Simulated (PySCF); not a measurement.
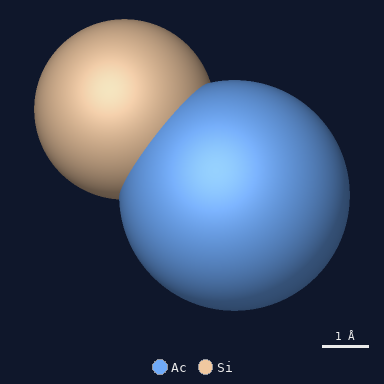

A diatomic species, drawn at its HF/ANO-RCC-VDZP (ROHF) bond length. The species is neutral and a spin quartet. Singly occupied orbitals: π↑↑ σ↑. Program: PySCF 2.14.0; spin-free X2C-1e, Gaussian nucleus.

Give the equilibrium distance, the harmonic wavenumber and the dissociation energy to ground-configuration atoms with HF/ANO-RCC-VDZP (ROHF); LC-wPBE/ANO-RCC-VDZP (UKS); PBE/ANO-RCC-VDZP (UKS); PBE0/ANO-RCC-VDZP (UKS); SCS-MP2/ANO-RCC-VDZP (ROHF).

The species is AcSi.

```
                      level  r_e (Å)  ω_e (cm⁻¹)  D_e (eV)
     HF/ANO-RCC-VDZP (ROHF)    3.089         228      2.09
 LC-wPBE/ANO-RCC-VDZP (UKS)    2.948         254      2.48
     PBE/ANO-RCC-VDZP (UKS)    2.937         257      2.72
    PBE0/ANO-RCC-VDZP (UKS)    2.933         257      2.57
SCS-MP2/ANO-RCC-VDZP (ROHF)    2.993         248      2.21
```
